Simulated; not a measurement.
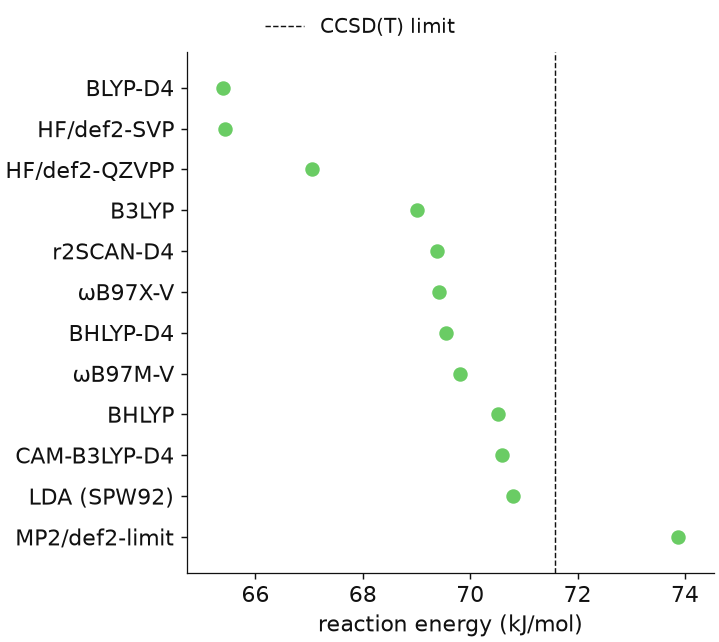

Electronic reaction energy of GaAlH₄O ([AlH2][O][GaH2]) + CH₆BNS (BNCS) → CH₆AlNS ([AlH2][NH]CS) + GaBH₄O (B[O][GaH2]) (SMILES in brackets) at several levels (functionals in def2-TZVPP unless a basis is named), isolated molecules at PBE0-D4 triple-zeta geometries, minima by their frequencies, no zero-point or thermal terms. The line is frozen-core CCSD(T) at the basis limit (MP2 extrapolated from triple and quadruple zeta, plus CCSD(T) less MP2 in a smaller set). No dispersion term is added to B3LYP and BHLYP. The distance of HF/def2-SVP to the limit includes basis error.

Which level comes closest to the line (CCSD(T) limit), and which misses most?

Closest LDA (SPW92) (70.8 kJ/mol), against 71.6 kJ/mol; farthest BLYP-D4 (65.4 kJ/mol).

What range do the values span, the line included?

From 65.4 kJ/mol (BLYP-D4) to 73.9 kJ/mol (MP2/def2-limit).

Note: no scalar relativity up to krypton; outer-core shells are correlated without core-valence functions, which makes the correlated values less sure; one conformer of each flexible molecule.
